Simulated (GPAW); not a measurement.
# Eigenchannels: Ga chain with one S atom in line

The transmission of a Ga chain with one S atom in line is taken apart here into eigenchannels, independent ways through the junction (PBE in GPAW, DZP basis). They are numbered by size at each energy, so that one number can stand for different waves at different energies. The atoms stand where they were built, without relaxation. Both spins are treated alike.

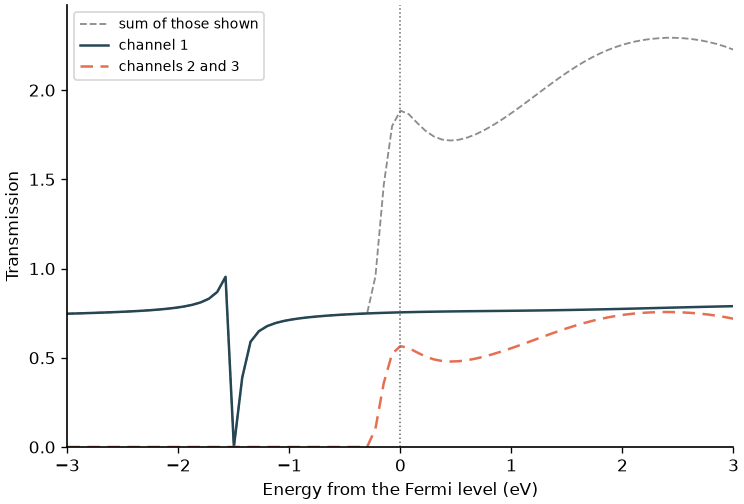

At the Fermi level channel 1, channel 2 and channel 3 pass 0.75, 0.57 and 0.57 of an electron wave for each spin. In this window channel 2 passes more than a tenth only from −0.23 eV on. The leads are straight, evenly spaced chains, which a free chain of such atoms needn't be.

Unless a measurement is named, the values are calculated.

Cost of the run (GPAW, transmission, PBE, LCAO, Ga10S, 11 atoms, k-mesh 1×1×3, basis dzp, transverse mesh 1×1): 30 s of wall time on 1 thread of Arm Neoverse V2, shared host.
